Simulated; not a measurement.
**CH$_{2}$FNOSn: geometry relaxation**

CH$_{2}$FNOSn, computed with wB97X-V/def2-SVP, RKS, core potentials def2-SVP.

The geometry comes from this level: PBE0-D4/def2-TZVP. Figures and captions count atoms from 1; the log counts them from 0 in places.

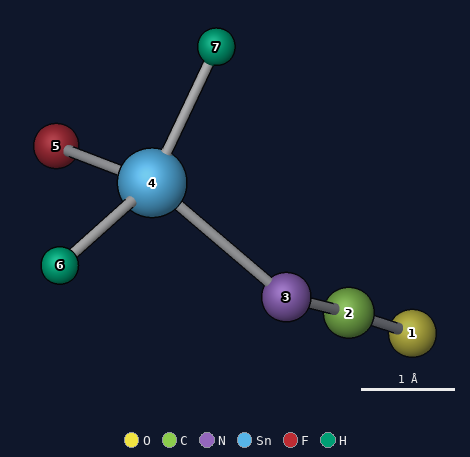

*The starting structure (ball-and-stick view, seen at a tilt; atoms are numbered from 1 in the order of the input). Sticks mark near contacts.*

Bond lengths as drawn: C–N 1.20 Å, C–O 1.16 Å, F–Sn 1.91 Å, H–Sn 1.69 Å and N–Sn 2.00 Å.

The input
```yaml
crystal:
  periodic: [false, false, false]
  atoms:
    - {symbol: O, position_ang: [-0.221700, -2.869300, -0.931600]}
    - {symbol: C, position_ang: [-0.121500, -1.906800, -0.283800]}
    - {symbol: N, position_ang: [-0.020900, -0.958200, 0.449400]}
    - {symbol: Sn, position_ang: [0.157400, 1.031600, 0.318500]}
    - {symbol: F, position_ang: [-0.877100, 1.510000, -1.220100]}
    - {symbol: H, position_ang: [-0.618600, 1.696100, 1.665200]}
    - {symbol: H, position_ang: [1.763800, 1.428500, -0.043200]}
basis:
  gaussian: {orbitals: def2-SVP}
hamiltonian: {xc: {name: wB97X-V}}
relax: {}
```

Hardware: 1 thread of Arm Neoverse V1, 24 GiB of memory available, shared host.

Launched with:
```bash
dft run molecule.yaml --threads 1 --pin off --max-ram 3480MiB --events-out events.jsonl --progress --plain --runs-dir runs
```

What the program printed
```
The last accepted step is kept in runs//last_step.txt (removed where the run ends without a failure and the disk answers)
Functional definition: wB97X-V
  name "wB97X-V"
  parameter omega = 0.3/bohr
  parameter cx = 0.167
  parameter cx1 = 0.603
  parameter cx2 = 1.194
  parameter css0 = 0.556
  parameter css1 = -0.257
  parameter cos0 = 1.219
  parameter cos1 = -1.850
  parameter b = 6.0
  parameter c = 0.01
  exchange = spin_sum(e_x_unif_sr(omega)*poly(b97_u_x, 1 - cx, cx1, cx2)) + cx*exact_x_sr(omega) + exact_x_lr(omega)
  correlation = spin_sum(e_c_pw_same_spin*poly(b97_u_same, css0, css1))
      + integral(e_c_pw_opposite_spin*poly(b97_u_opposite, cos0, cos1)) + vv10(b, c)
1077 factors; integrals over basis functions are off by at most 3.6e-4 eV
278 factors; integrals over basis functions are off by at most 7.5e-7 eV
mean field evaluation 1: about -13141.3804 eV, gradient 5.4e1 eV
mean field evaluation 2: about -13140.8732 eV, gradient 6.1e1 eV
mean field evaluation 4: about -13146.8024 eV, gradient 2.5e0 eV
mean field evaluation 8: about -13146.8495 eV, gradient 7.7e-2 eV
mean field evaluation 16: about -13146.8495 eV, gradient 3.6e-5 eV
mean field -13146.84948009 eV, -483.1378071387 hartree, gradient 3.6e-5 eV, S^2 0.000000; 0 other end points of the search recorded, 0 dependent functions left out
the calculation of the forces begins
reference -13146.84947834 eV, -483.1378070743 hartree; 27, 27 occupied and 65, 65 virtual orbitals, 1077 factors
relax step   1: F+E_penalty+E_count = -13146.84948009 eV  Δ(F+E_penalty+E_count) = +0.000e0 eV  max|allowed force component| = 4.229e-1 eV/Å  Δτ_max = 0.0000 Å  (28 SCF iters, accepted)
these checks for a lower state are left out or cut short: starts, cluster_reference, orbital_swaps, neighbouring_geometries, increment
1077 factors; integrals over basis functions are off by at most 3.6e-4 eV
278 factors; integrals over basis functions are off by at most 7.8e-7 eV
mean field -13146.86401917 eV, -483.1383414401 hartree, gradient 2.4e-5 eV, S^2 0.000000; 0 other end points of the search recorded, 0 dependent functions left out
[... from here on the field's lines of each further geometry are left out, up to the last ...]
relax step   2: F+E_penalty+E_count = -13146.86401917 eV  Δ(F+E_penalty+E_count) = -1.454e-2 eV  max|allowed force component| = 1.417e-1 eV/Å  Δτ_max = 0.0364 Å  (34 SCF iters, accepted)
relax step   3: F+E_penalty+E_count = -13146.86598265 eV  Δ(F+E_penalty+E_count) = -1.963e-3 eV  max|allowed force component| = 1.613e-1 eV/Å  Δτ_max = 0.0203 Å  (33 SCF iters, accepted)
relax step   4: F+E_penalty+E_count = -13146.86957898 eV  Δ(F+E_penalty+E_count) = -3.596e-3 eV  max|allowed force component| = 1.967e-1 eV/Å  Δτ_max = 0.0499 Å  (34 SCF iters, accepted)
relax step   5: F+E_penalty+E_count = -13146.87275664 eV  Δ(F+E_penalty+E_count) = -3.178e-3 eV  max|allowed force component| = 1.723e-1 eV/Å  Δτ_max = 0.0512 Å  (33 SCF iters, accepted)
relax step   6: F+E_penalty+E_count = -13146.87470240 eV  Δ(F+E_penalty+E_count) = -1.946e-3 eV  max|allowed force component| = 5.972e-1 eV/Å  Δτ_max = 0.1488 Å  (33 SCF iters, accepted)
relax step   7: F+E_penalty+E_count = -13146.87671932 eV  Δ(F+E_penalty+E_count) = -2.017e-3 eV  max|allowed force component| = 2.112e-1 eV/Å  Δτ_max = 0.0508 Å  (33 SCF iters, accepted)
relax step   8: F+E_penalty+E_count = -13146.87515532 eV  Δ(F+E_penalty+E_count) = +1.564e-3 eV  max|allowed force component| = 2.776e-1 eV/Å  Δτ_max = 0.1005 Å  (33 SCF iters, rejected (line search))
relax step   9: F+E_penalty+E_count = -13146.87714652 eV  Δ(F+E_penalty+E_count) = -4.272e-4 eV  max|allowed force component| = 6.759e-2 eV/Å  Δτ_max = 0.0490 Å  (33 SCF iters, accepted)
relax step  10: F+E_penalty+E_count = -13146.87719053 eV  Δ(F+E_penalty+E_count) = -4.401e-5 eV  max|allowed force component| = 2.861e-2 eV/Å  Δτ_max = 0.0135 Å  (27 SCF iters, accepted)
relax step  11: F+E_penalty+E_count = -13146.87751448 eV  Δ(F+E_penalty+E_count) = -3.240e-4 eV  max|allowed force component| = 8.023e-3 eV/Å  Δτ_max = 0.0276 Å  (33 SCF iters, accepted)
relax step  12: F+E_penalty+E_count = -13146.87619463 eV  Δ(F+E_penalty+E_count) = +1.320e-3 eV  max|allowed force component| = 3.623e-1 eV/Å  Δτ_max = 0.0757 Å  (33 SCF iters, rejected (line search))
relax step  13: F+E_penalty+E_count = -13146.87762272 eV  Δ(F+E_penalty+E_count) = -1.082e-4 eV  max|allowed force component| = 4.267e-2 eV/Å  Δτ_max = 0.0282 Å  (33 SCF iters, accepted)
relax step  14: F+E_penalty+E_count = -13146.87767157 eV  Δ(F+E_penalty+E_count) = -4.885e-5 eV  max|allowed force component| = 4.421e-2 eV/Å  Δτ_max = 0.0081 Å  (35 SCF iters, accepted)
relax step  15: F+E_penalty+E_count = -13146.87776977 eV  Δ(F+E_penalty+E_count) = -9.820e-5 eV  max|allowed force component| = 6.407e-2 eV/Å  Δτ_max = 0.0353 Å  (34 SCF iters, accepted)
relax step  16: F+E_penalty+E_count = -13146.87778919 eV  Δ(F+E_penalty+E_count) = -1.942e-5 eV  max|allowed force component| = 4.039e-2 eV/Å  Δτ_max = 0.0069 Å  (27 SCF iters, accepted)
relax step  17: F+E_penalty+E_count = -13146.87784916 eV  Δ(F+E_penalty+E_count) = -5.997e-5 eV  max|allowed force component| = 4.990e-3 eV/Å  Δτ_max = 0.0082 Å  (35 SCF iters, accepted)
relax step  18: F+E_penalty+E_count = -13146.87785892 eV  Δ(F+E_penalty+E_count) = -9.760e-6 eV  max|allowed force component| = 2.487e-2 eV/Å  Δτ_max = 0.0189 Å  (34 SCF iters, accepted)
the calculation of the forces begins
reference -13146.87786658 eV, -483.1388503228 hartree; 27, 27 occupied and 65, 65 virtual orbitals, 1077 factors
relax step  19: F+E_penalty+E_count = -13146.87786836 eV  Δ(F+E_penalty+E_count) = -9.442e-6 eV  max|allowed force component| = 7.187e-3 eV/Å  Δτ_max = 0.0017 Å  (23 SCF iters, accepted)
```

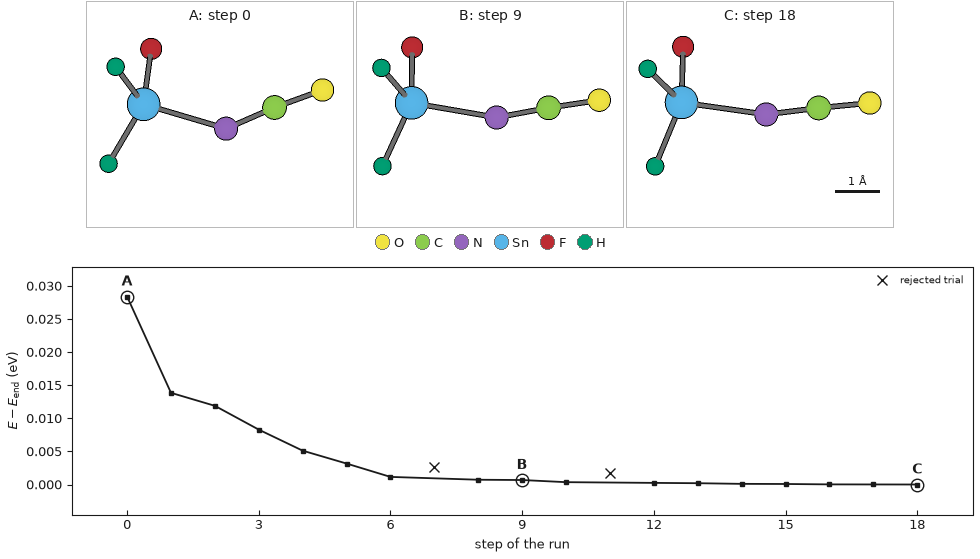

*Frames of the relaxation (ball-and-stick view, seen at a tilt) above the curves, on which the letters mark them (the first geometry is step 0 here and step 1 in the log).*

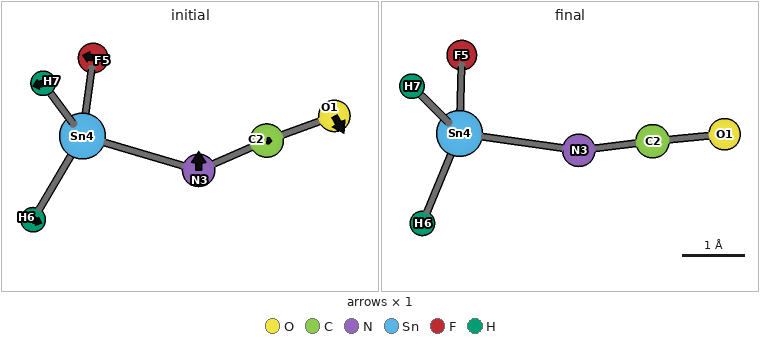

*Before (left) and after (right) the relaxation, at one scale (ball-and-stick view, seen at a tilt). The black arrows give the displacements, at true length.*

The atom that moves furthest after the best rigid fit is O1 (0.34 Å). By element the largest moves are O 0.34 Å, N 0.33 Å, F 0.19 Å, H 0.19 Å, C 0.09 Å, Sn 0.06 Å. Among the contacts that change: Sn4–F5 1.915 → 1.931 Å, O1–C2 1.165 → 1.171 Å, N3–Sn4 2.002 → 2.007 Å. Among the angles that change: C2–N3–Sn4 138.7° → 158.1°. Over 18 geometry steps the energy falls by 0.028 eV. Largest force component: 0.42 eV/Å at the start, 0.0072 eV/Å at the end. The line search rejected the trial steps at points 7, 11 (counted from 0) and went back. (Atoms are counted from 1 in the order of the input.)

```
1077 factors; integrals over basis functions are off by at most 3.7e-4 eV
278 factors; integrals over basis functions are off by at most 1.2e-6 eV
mean field -13146.87786836 eV, -483.1388503883 hartree, gradient 7.7e-5 eV, S^2 0.000000; 1 other end points of the search recorded, 0 dependent functions left out
the calculation of the forces begins
reference -13146.87786658 eV, -483.1388503228 hartree; 27, 27 occupied and 65, 65 virtual orbitals, 1077 factors
Total energy: -13146.87786658 eV, -483.1388503228 hartree
Atom 0 at    -0.365308    -3.073592    -0.700117 Å, force     0.001053     0.006775     0.001592 eV/Å
Atom 1 at    -0.131490    -2.000292    -0.295609 Å, force     0.001012     0.002170     0.003093 eV/Å
Atom 2 at     0.132479    -0.917134     0.156959 Å, force    -0.002320    -0.007187    -0.003914 eV/Å
Atom 3 at     0.177606     1.084754     0.289892 Å, force    -0.001220    -0.000716    -0.002649 eV/Å
Atom 4 at    -0.860716     1.698594    -1.218112 Å, force     0.001411    -0.000694     0.001746 eV/Å
Atom 5 at    -0.661776     1.542091     1.686916 Å, force     0.000277    -0.000770    -0.000090 eV/Å
Atom 6 at     1.770605     1.597480     0.034471 Å, force    -0.000213     0.000422     0.000223 eV/Å
Dipole moment:     0.349324     0.521455     0.534851 e Å
```

Trajectory as extended XYZ (Å, eV, eV/Å), 15 of the 19 frames kept, from step=1 to step=19
```
7
Properties=species:S:1:pos:R:3:forces:R:3 step=1 energy=-13146.84948
O    -0.2217   -2.8693   -0.9316   -0.0392  -0.3953  -0.2953
C    -0.1215   -1.9068   -0.2838   -0.0461  -0.3582  -0.0963
N    -0.0209   -0.9582    0.4494    0.0571   0.3465   0.3200
Sn    0.1574    1.0316    0.3185    0.2479   0.2676   0.4229
F    -0.8771    1.5100   -1.2201   -0.2554   0.1029  -0.3915
H    -0.6186    1.6961    1.6652    0.0108   0.0296   0.0288
H     1.7638    1.4285   -0.0432    0.0249   0.0068   0.0114
7
Properties=species:S:1:pos:R:3:forces:R:3 step=2 energy=-13146.86402
O    -0.2255   -2.9055   -0.9306    0.0057  -0.0068  -0.0146
C    -0.1222   -1.9313   -0.2932   -0.0152   0.0283   0.1326
N    -0.0178   -0.9659    0.4307    0.0076   0.0461  -0.1417
Sn    0.1532    1.0455    0.3239    0.0314  -0.0333   0.0471
F    -0.8872    1.5211   -1.2323   -0.0030   0.0103   0.0064
H    -0.6040    1.7231    1.6788   -0.0135  -0.0369  -0.0234
H     1.7648    1.4448   -0.0229   -0.0130  -0.0076  -0.0064
7
Properties=species:S:1:pos:R:3:forces:R:3 step=4 energy=-13146.86958
O    -0.2436   -2.9471   -0.8847    0.0192   0.1288   0.0695
C    -0.1236   -1.9460   -0.2900   -0.0069   0.0152   0.0958
N     0.0008   -0.9493    0.3858   -0.0083  -0.1542  -0.1967
Sn    0.1635    1.0590    0.3182   -0.0654  -0.0159  -0.0364
F    -0.8778    1.5766   -1.2267    0.0283  -0.0111   0.0355
H    -0.6281    1.6743    1.6790    0.0126   0.0202   0.0185
H     1.7702    1.4645   -0.0273    0.0204   0.0170   0.0139
7
Properties=species:S:1:pos:R:3:forces:R:3 step=5 energy=-13146.87276
O    -0.2458   -2.9850   -0.8504    0.0131   0.1335   0.0648
C    -0.1248   -1.9630   -0.2917    0.0068   0.0289   0.0823
N     0.0034   -0.9422    0.3438   -0.0191  -0.1478  -0.1723
Sn    0.1626    1.0657    0.3128   -0.0527  -0.0161  -0.0437
F    -0.8743    1.6205   -1.2220    0.0257  -0.0224   0.0354
H    -0.6300    1.6584    1.6831    0.0097   0.0129   0.0192
H     1.7703    1.4775   -0.0212    0.0165   0.0110   0.0143
7
Properties=species:S:1:pos:R:3:forces:R:3 step=6 energy=-13146.87470
O    -0.2542   -3.0730   -0.7418   -0.0124  -0.2355  -0.0649
C    -0.1273   -2.0005   -0.2947   -0.0652  -0.2471  -0.1788
N     0.0034   -0.9164    0.1972    0.0923   0.5972   0.2653
Sn    0.1610    1.0873    0.2988   -0.0027  -0.1396  -0.0817
F    -0.8665    1.7149   -1.2118    0.0132   0.0113   0.0345
H    -0.6284    1.6049    1.7002   -0.0231   0.0091   0.0217
H     1.7735    1.5147    0.0064   -0.0021   0.0046   0.0040
7
Properties=species:S:1:pos:R:3:forces:R:3 step=7 energy=-13146.87672
O    -0.2582   -3.0993   -0.7079   -0.0008   0.0072   0.0066
C    -0.1273   -2.0117   -0.2952    0.0194   0.1766   0.0620
N     0.0149   -0.9094    0.1687   -0.0341  -0.2112  -0.0854
Sn    0.1599    1.0859    0.2882    0.0098   0.0558   0.0020
F    -0.8632    1.7649   -1.2032    0.0074  -0.0316   0.0136
H    -0.6373    1.5810    1.6965    0.0012  -0.0005  -0.0021
H     1.7727    1.5203    0.0072   -0.0028   0.0038   0.0033
7
Properties=species:S:1:pos:R:3:forces:R:3 step=9 energy=-13146.87715
O    -0.2619   -3.0779   -0.7383   -0.0090  -0.0263  -0.0136
C    -0.1305   -2.0017   -0.2980    0.0145   0.0676   0.0356
N     0.0118   -0.9147    0.1987    0.0097  -0.0512  -0.0164
Sn    0.1652    1.0831    0.2954   -0.0341   0.0195  -0.0162
F    -0.8668    1.7165   -1.2097    0.0153   0.0023   0.0146
H    -0.6308    1.6002    1.6963   -0.0008  -0.0029   0.0008
H     1.7744    1.5264    0.0100    0.0045  -0.0088  -0.0048
7
Properties=species:S:1:pos:R:3:forces:R:3 step=10 energy=-13146.87719
O    -0.2604   -3.0752   -0.7375   -0.0027  -0.0286  -0.0131
C    -0.1274   -1.9993   -0.2965   -0.0056   0.0125   0.0093
N     0.0157   -0.9131    0.2002    0.0035   0.0026   0.0051
Sn    0.1618    1.0858    0.2957    0.0008  -0.0109  -0.0128
F    -0.8671    1.7219   -1.2098    0.0055   0.0027   0.0103
H    -0.6355    1.5978    1.6975    0.0032   0.0064  -0.0041
H     1.7744    1.5139    0.0049   -0.0045   0.0153   0.0053
7
Properties=species:S:1:pos:R:3:forces:R:3 step=11 energy=-13146.87751
O    -0.2850   -3.0775   -0.7304   -0.0020  -0.0018  -0.0003
C    -0.1292   -2.0017   -0.2963   -0.0022  -0.0080  -0.0032
N     0.0418   -0.9155    0.1916    0.0040   0.0048   0.0017
Sn    0.1659    1.0845    0.2937    0.0004   0.0048  -0.0012
F    -0.8653    1.7175   -1.2112    0.0016  -0.0020   0.0020
H    -0.6399    1.5869    1.6942   -0.0014   0.0004   0.0006
H     1.7731    1.5378    0.0129   -0.0003   0.0018   0.0002
7
Properties=species:S:1:pos:R:3:forces:R:3 step=13 energy=-13146.87762
O    -0.3103   -3.0717   -0.7323    0.0040   0.0419   0.0171
C    -0.1304   -2.0001   -0.2962    0.0042   0.0024   0.0046
N     0.0696   -0.9191    0.1941   -0.0060  -0.0427  -0.0242
Sn    0.1697    1.0829    0.2938    0.0032   0.0095   0.0050
F    -0.8641    1.7023   -1.2147   -0.0018  -0.0027  -0.0027
H    -0.6451    1.5801    1.6912   -0.0022  -0.0029   0.0007
H     1.7719    1.5575    0.0185   -0.0013  -0.0056  -0.0006
7
Properties=species:S:1:pos:R:3:forces:R:3 step=14 energy=-13146.87767
O    -0.3164   -3.0721   -0.7290    0.0064   0.0442   0.0190
C    -0.1303   -2.0002   -0.2961    0.0002  -0.0024   0.0002
N     0.0766   -0.9187    0.1900   -0.0044  -0.0366  -0.0205
Sn    0.1708    1.0836    0.2934    0.0012   0.0018   0.0052
F    -0.8643    1.7015   -1.2150   -0.0007  -0.0011  -0.0031
H    -0.6471    1.5762    1.6907   -0.0012  -0.0023   0.0004
H     1.7722    1.5616    0.0203   -0.0016  -0.0036  -0.0012
7
Properties=species:S:1:pos:R:3:forces:R:3 step=15 energy=-13146.87777
O    -0.3430   -3.0744   -0.7137    0.0185   0.0641   0.0292
C    -0.1303   -2.0011   -0.2958   -0.0130  -0.0059  -0.0082
N     0.1065   -0.9174    0.1714   -0.0057  -0.0473  -0.0177
Sn    0.1740    1.0850    0.2921    0.0035  -0.0089  -0.0021
F    -0.8619    1.7003   -1.2167   -0.0027   0.0013  -0.0005
H    -0.6551    1.5587    1.6898    0.0002  -0.0029  -0.0026
H     1.7711    1.5808    0.0273   -0.0008  -0.0003   0.0019
7
Properties=species:S:1:pos:R:3:forces:R:3 step=16 energy=-13146.87779
O    -0.3477   -3.0719   -0.7119    0.0124   0.0369   0.0174
C    -0.1306   -1.9995   -0.2950   -0.0093   0.0019  -0.0031
N     0.1115   -0.9168    0.1716   -0.0010  -0.0404  -0.0188
Sn    0.1755    1.0856    0.2905   -0.0033  -0.0093   0.0081
F    -0.8627    1.6988   -1.2177    0.0025   0.0015  -0.0003
H    -0.6570    1.5522    1.6884    0.0022   0.0067  -0.0022
H     1.7723    1.5835    0.0283   -0.0036   0.0027  -0.0011
7
Properties=species:S:1:pos:R:3:forces:R:3 step=18 energy=-13146.87786
O    -0.3662   -3.0746   -0.6993    0.0057   0.0249   0.0092
C    -0.1316   -2.0009   -0.2958    0.0000   0.0028   0.0020
N     0.1331   -0.9172    0.1554   -0.0047  -0.0204  -0.0087
Sn    0.1779    1.0848    0.2899   -0.0038  -0.0027  -0.0048
F    -0.8607    1.6988   -1.2179    0.0023  -0.0007   0.0022
H    -0.6618    1.5420    1.6868    0.0004  -0.0025   0.0002
H     1.7706    1.5989    0.0351    0.0001  -0.0013  -0.0002
7
Properties=species:S:1:pos:R:3:forces:R:3 step=19 energy=-13146.87787
O    -0.3653   -3.0736   -0.7001    0.0011   0.0068   0.0016
C    -0.1315   -2.0003   -0.2956    0.0010   0.0022   0.0031
N     0.1325   -0.9171    0.1570   -0.0023  -0.0072  -0.0039
Sn    0.1776    1.0848    0.2899   -0.0012  -0.0007  -0.0026
F    -0.8607    1.6986   -1.2181    0.0014  -0.0007   0.0017
H    -0.6618    1.5421    1.6869    0.0003  -0.0008  -0.0001
H     1.7706    1.5975    0.0345   -0.0002   0.0004   0.0002
```

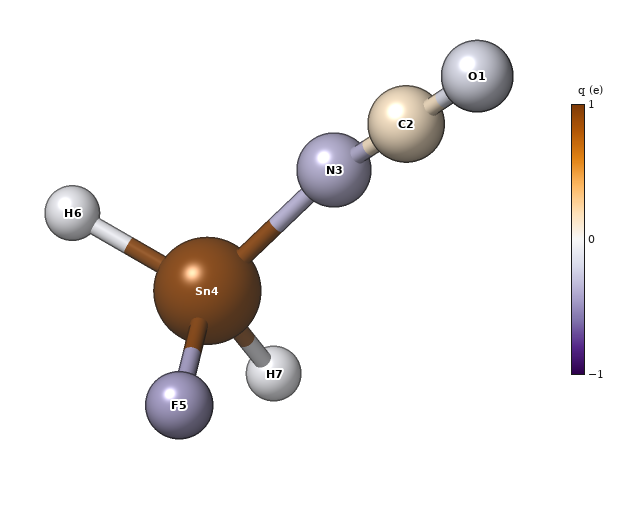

*Mulliken charges, as the colour of each atom (ball-and-stick view, seen at a tilt; atoms are numbered from 1 in the order of the input).*

By element: O −0.15, C +0.14, N −0.37, Sn +0.98, F −0.44 and H −0.08 e.

Results in brief

```csv
quantity,value
outcome,converged
total energy,−483.138850 hartree
basis functions,92
largest force,0.009 eV/Å
SCF solution under orbital rotations,stable
dipole moment,3.96 D
wall time,4.5 min
peak memory,0.28 GiB
```
